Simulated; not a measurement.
**Single-point calculation of LaP**

System: LaP (Fm-3m, 2 atoms in the cell).
Method: DFT, PBE, plane waves, PAW.

The structure was built on a prototype by a generator; it need not be a known phase.

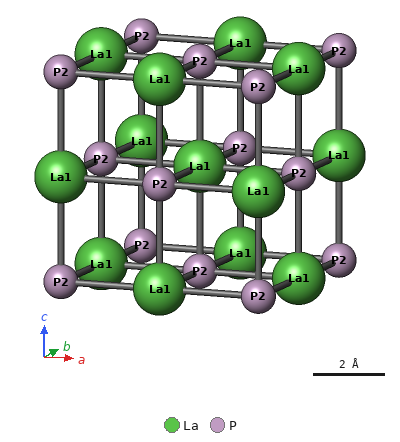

*The structure (ball-and-stick view of the cell 4 times as large as that of the calculation, set on its symmetry axes, seen slightly off an axis; atoms are numbered from 1 in the order of the input).*

Near neighbours in the crystal (not all of them lie inside the picture): La has 6 P at 3.03 Å; P has 6 La at 3.03 Å.

**Input file**
```yaml
crystal:
  lattice:
    - [0.0, 3.0261532506, 3.0261532506]
    - [3.0261532506, 0.0, 3.0261532506]
    - [3.0261532506, 3.0261532506, 0.0]
  atoms:
    - { symbol: La, position: [0.5, 0.5, 0.5], spin: 2.0 }
    - { symbol: P, position: [0.0, 0.0, 0.0] }
basis:
  ecutwfc: 420
  ecutrho_ratio: 4
kpoints:
  mp_grid: { grid: [10, 10, 10] }
hamiltonian:
  xc: pbe
scf:
  occupations: { method: gaussian, width: 0.05 }
  max_iter: 100
output:
  forces: true
  stress: true
```

Launched with:
```bash
dft run input.yaml --threads 4 --pin off --max-ram 8192MiB --backend cpu --events-out ev --progress --plain --runs-dir out
```

**Output**
```
Error: inconsistent input (magnetization.spin_polarized): false but per-atom `spin:`, `per_species`, `initial_magnetization`, `magnetic_field`, or `spin_locking` is set
```

**What the run reported**

| quantity | value |
| --- | --- |
| outcome | refused by the program |
| space group (tolerance 0.01 Å) | Fm-3m (225) |
| hardware | 4 threads of Arm Neoverse V2, 24 GiB of memory available, shared host |

**What went wrong**

The input was spoiled on purpose: a moment without spin polarisation (`magnetization` and `crystal.atoms[0].spin`). The program refused the input: “inconsistent input (magnetization.spin_polarized): false but per-atom `spin:`, `per_species`, `initial_magnetization`, `magnetic_field`, or `spin_locking` is set”
